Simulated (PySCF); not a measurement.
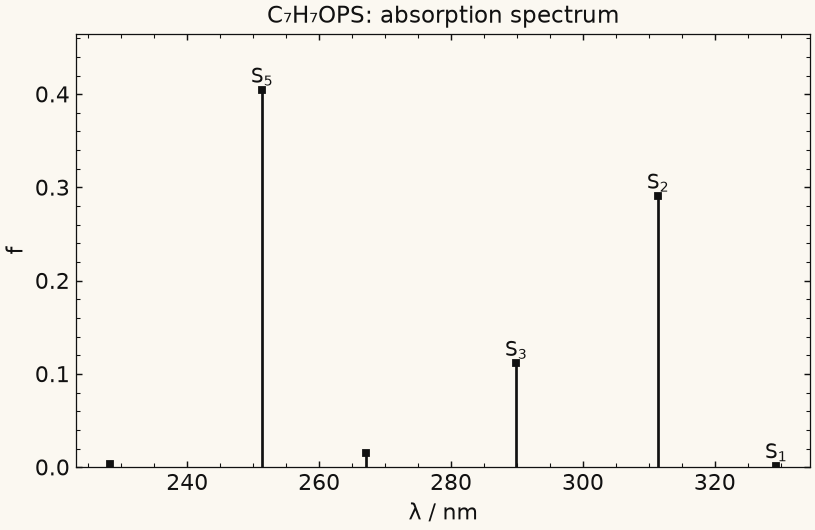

Computed absorption of C₇H₇OPS, SMILES CSc1ccc(C=O)pc1. Vertical TDDFT excitations, CAM-B3LYP/def2-SVPD (IEF-PCM cyclohexane) with PySCF, at a PBE0-D3(BJ)/def2-SVP geometry (no frequency check). Only the first 6 singlet excitations are included.

**Does any vertical transition fall in the visible?**

No singlet lies below 3.1 eV (beyond 400 nm), so at this level no vertical transition falls in the visible.

**Where is the lowest singlet, and is it bright?**

S1 lies at 3.76 eV (329 nm) with f = 0.002, mainly HOMO−2 → LUMO (80 %); it is dark or nearly so.

**List the transitions behind the spectrum.**

```
state  E (eV)  λ (nm)      f          main character
   S1    3.76     329  0.002    HOMO−2 → LUMO (80 %)
   S2    3.98     311  0.291      HOMO → LUMO (88 %)
   S3    4.28     290  0.111    HOMO−1 → LUMO (46 %)
   S4    4.64     267  0.015    HOMO−3 → LUMO (83 %)
   S5    4.93     251  0.404    HOMO → LUMO+1 (48 %)
   S6    5.43     228  0.004  HOMO−2 → LUMO+1 (61 %)
```

Caveats: one conformer of a flexible molecule; core orbitals are frozen in the response.

The TDDFT CAM-B3LYP/def2-SVPD run behind this (17 atoms in its input) needed 76 s of wall time on one thread of Arm Neoverse V1, with a peak memory of 1.5 GiB. The host was shared with other jobs, which can slow a run.
